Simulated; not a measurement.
# Sr on Ir(111): the work function

The potential energy of an electron, averaged over planes parallel to the surface, for a clean slab of Ir(111) and one with Sr on its upper face (PBE). Zero is each slab's Fermi level.

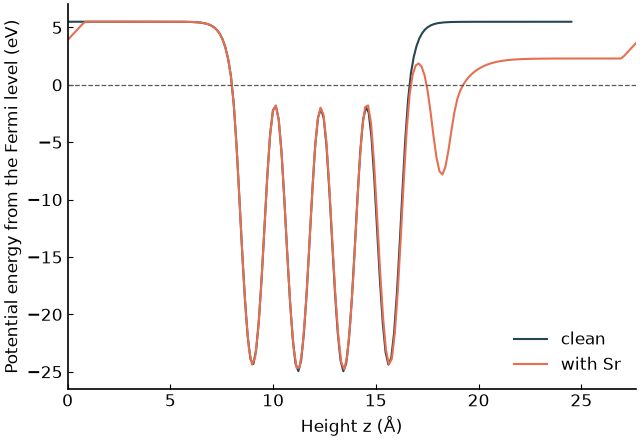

There is one Sr atom to 25.5 Å² of surface. Sr lowers the work function of the covered face from 5.50 to 2.30 eV; the bare lower face of the same slab stays at 5.51 eV. A drop means that the layer carries a dipole with its positive end outwards, of 0.45 e Å for each adsorbate. The slopes at the cell's edges are the counter-step of the dipole correction.

Unless a measurement is named, the values are calculated.

Run times and hardware (PBE, cutoff 420 eV), all on 4 threads of Arm Neoverse V1, shared host:

| run | formula | atoms | k-mesh | wall time |
| --- | --- | --- | --- | --- |
| relaxation of atoms | Ir | 4 | 13×13×1 | 12 s |
| relaxation of atoms and DOS | SrIr16 | 17 | 7×7×1 | 5 min |
